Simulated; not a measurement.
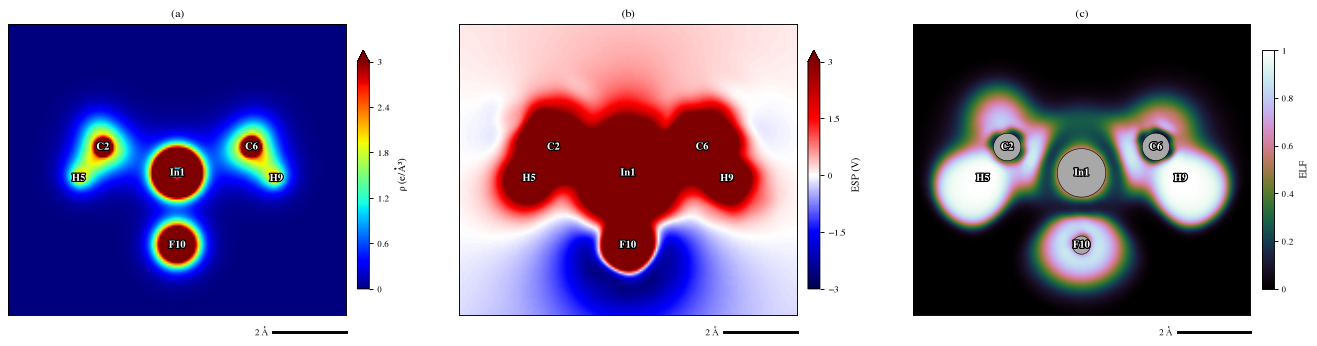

Figure. C2H6FIn. (a) electron density; (b) electrostatic potential; (c) ELF on the plane of atoms In1, C6 and H9. Grey discs cover the atomic cores in the ELF map.

Geometry: B3LYP-D4/def2-SVP; core potentials replace the inner electrons of In.

Level of theory: RKS PBE0-D4/def2-TZVP.

Input

```
crystal:
  periodic: [false, false, false]
  atoms:
    - {symbol: In, position_ang: [-0.223763, -0.383664, 0.001628]}
    - {symbol: C, position_ang: [1.902632, -0.796770, -0.003479]}
    - {symbol: H, position_ang: [2.356596, -0.425081, 0.927178]}
    - {symbol: H, position_ang: [2.385690, -0.297113, -0.855972]}
    - {symbol: H, position_ang: [2.047993, -1.883084, -0.076875]}
    - {symbol: C, position_ang: [-1.630300, 1.263654, 0.002397]}
    - {symbol: H, position_ang: [-1.537903, 1.832033, -0.935057]}
    - {symbol: H, position_ang: [-1.426563, 1.939061, 0.846191]}
    - {symbol: H, position_ang: [-2.646758, 0.856136, 0.087955]}
    - {symbol: F, position_ang: [-1.227614, -2.105182, 0.006043]}
basis:
  gaussian: {orbitals: def2-TZVP, initial_orbitals: start.molden}
hamiltonian: {xc: pbe0, dispersion: d4}
scf: {omitted_lower_state_checks: [starts]}
output: {orbitals: {seedname: orbitals}}
```

Run with:

```sh
dft run in.yaml --threads 4 --pin off --events-out ev --progress --plain --max-ram 3916MiB
```

Interpret the plot.

Answer. The section cuts through In, C, H and F sites.
In–F (1.99 Å): ρ at the midpoint is about 0.7 e/Å³; the ELF peaks at about 0.80 in the valence shell of F, 0.5 Å from its nucleus, and drops to about 0.10 between the two atoms.
C–In (2.17 Å): ρ at the midpoint is about 0.66 e/Å³; the ELF peaks at about 0.90 in the valence shell of C, 0.7 Å from its nucleus, and drops to about 0.20 between the two atoms.
C–H (1.10 Å): ρ is about 2 e/Å³ halfway; the ELF climbs to about 1 towards the hydrogen, as it does in any bond to H: an ordinary covalent bond to hydrogen.
The ELF also peaks beside F10, away from the bonds: lone-pair regions.
Outside the dense part of the molecule the potential is most negative (−2.6 V) near F10.

The PBE0-D4/def2-TZVP single point behind this (10 atoms in its input) took 3.2 s of wall time on 4 threads of Intel Xeon at 2.5 GHz. The host was shared, so the time is rough. The program was a development build.
